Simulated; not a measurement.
```sh
dft run in.yaml --threads 2 --pin off --events-out ev --progress --plain --max-ram 32768MiB --backend cpu
```

```yaml
crystal:
  periodic: [false, false, false]
  atoms:
    - {symbol: C, position_ang: [-1.879900, 0.060483, -0.002867]}
    - {symbol: O, position_ang: [-0.926300, -0.982989, 0.037693]}
    - {symbol: Si, position_ang: [0.631129, -0.893576, -0.358877]}
    - {symbol: F, position_ang: [0.810232, -0.671031, -1.922187]}
    - {symbol: N, position_ang: [1.349863, 0.446820, 0.401629]}
    - {symbol: C, position_ang: [2.210052, 1.200038, 0.751868]}
    - {symbol: O, position_ang: [3.014985, 1.954173, 1.116833]}
    - {symbol: H, position_ang: [-1.503288, 0.959464, 0.493837]}
    - {symbol: H, position_ang: [-2.774438, -0.281832, 0.517543]}
    - {symbol: H, position_ang: [-2.142472, 0.305585, -1.035329]}
    - {symbol: H, position_ang: [1.275736, -2.154037, 0.020557]}
basis:
  gaussian: {orbitals: def2-SVP}
hamiltonian: {xc: pbe0, dispersion: d4}
output: {orbitals: {seedname: orbitals}}
```

What structure does this define?

Formula C₂H₄FNO₂Si. As SMILES it reads `CO[Si@@H](F)N=C=O`. It has no ring. Among its groups: Si–H bond, Si–O bond, Si–N bond. The point group is C1. Coordination: 1 C tetrahedral; 1 O bent; 1 Si tetrahedral; 1 N bent; 1 C linear.

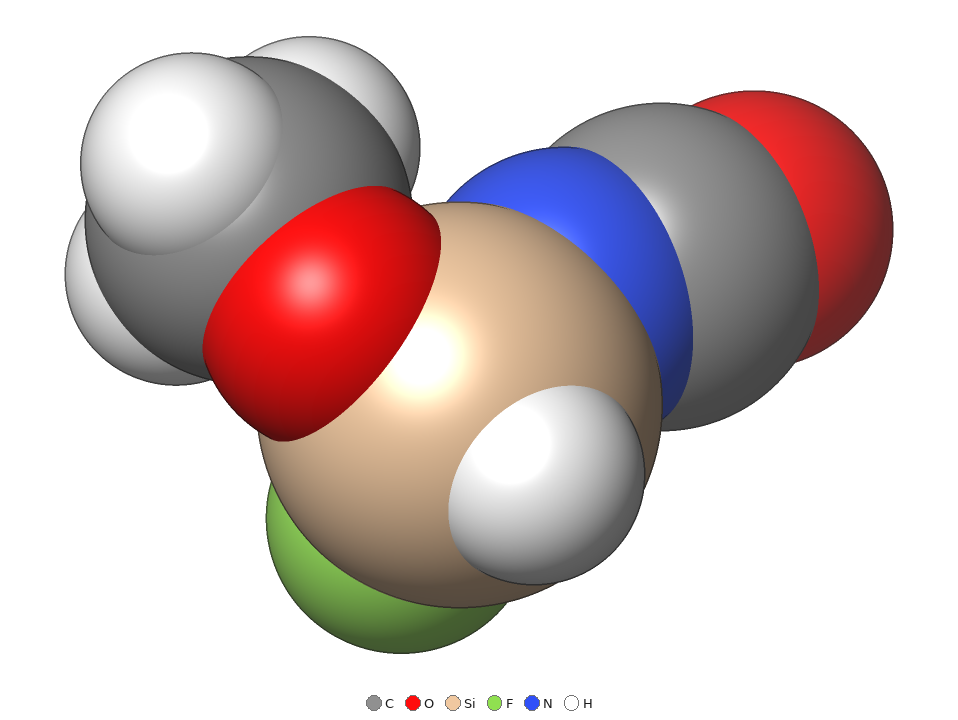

Cost: the PBE0-D4/def2-SVP single point behind this (11 atoms in its input) took 2.2 s on 2 threads of AMD EPYC 7R13. The host was shared with other jobs. The program was a development build.
